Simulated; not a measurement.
# Sc₂CCl₂ MXene monolayer from above and from the side

Sc₂CCl₂ MXene monolayer; a = 3.413 Å in the plane. The picture shows the structure after relaxing cell and atoms with PBE with D3(BJ) dispersion.

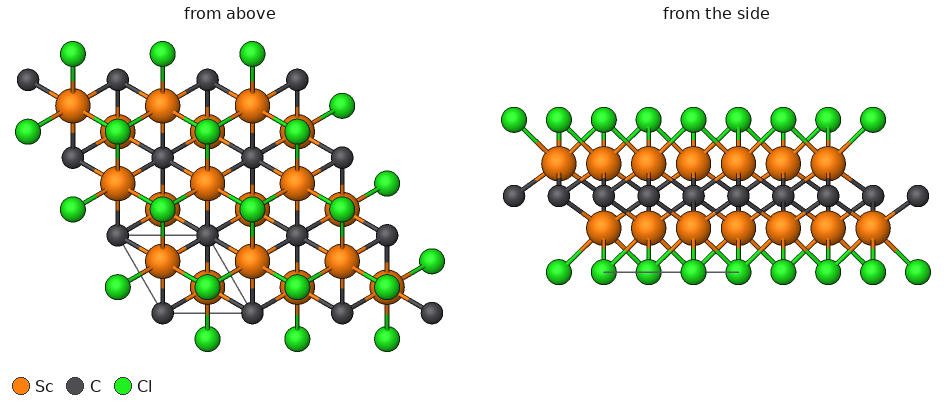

From bottom to top the planes hold Cl, Sc, C, Sc, Cl, and the layer measures 5.79 Å from the lowest to the highest nuclei. Around each Sc lie three C and three Cl, at the corners of a distorted octahedron, 2.32–2.58 Å away. Seen from above, the upper and lower neighbours of Sc show at different places, turned by about 60°, which tells the octahedron from a prism.

Measured cost: 37 s on 2 threads of Intel Xeon Platinum 8559C (Emerald Rapids), shared host (cell relaxation, PBE-D3(BJ), Sc2CCl2, 5 atoms, k-mesh 12×12×1, cutoff 420 eV).
